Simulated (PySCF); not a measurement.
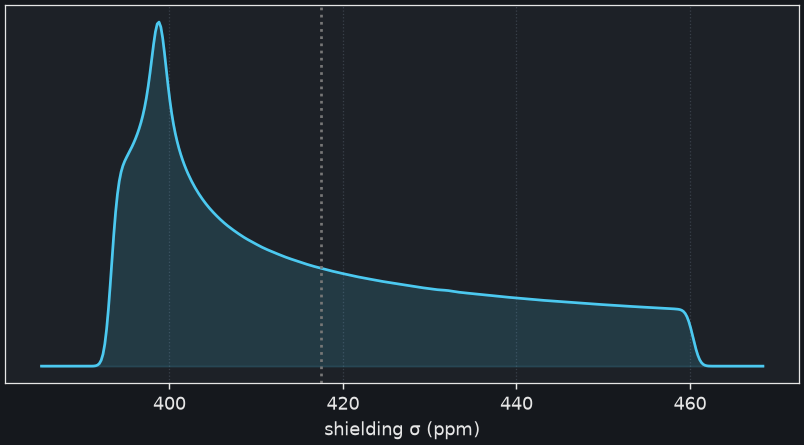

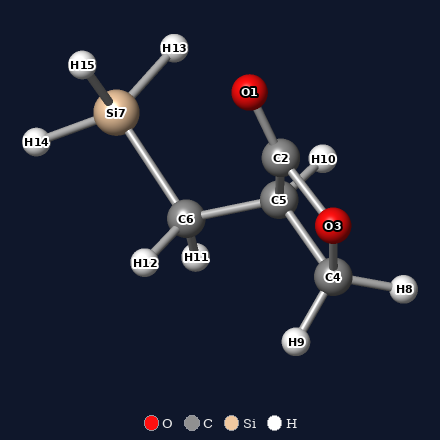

Static powder pattern (²⁹Si) from GIAO shielding tensors of C₄H₈O₂Si, SMILES O=C1OC[C@H]1C[SiH3], PBE0/pcSseg-1 (IEF-PCM chloroform), PySCF 2.14.0, at a PBE0-D3(BJ)/def2-SVP geometry (no frequency check); absolute shielding, one fixed geometry of the isolated molecule without any motion, no dipolar terms. The dotted line is the isotropic value; skew is 3(σiso − σ22)/span.

Question: The pattern belongs to Si7. Give the principal values, span and skew.

Answer: Si7: σ11, σ22, σ33 = 393, 399, 460 ppm, isotropic 417, span 67 ppm, skew 0.84.

Known limits of this run: one conformer of a flexible molecule.

Run time: the PBE0/pcSseg-1 NMR shielding run behind this (15 atoms in its input) took 33 s on one thread of Intel Xeon Platinum 8259CL, with a peak memory of 0.91 GiB. The host was shared with other jobs, which can slow a run.
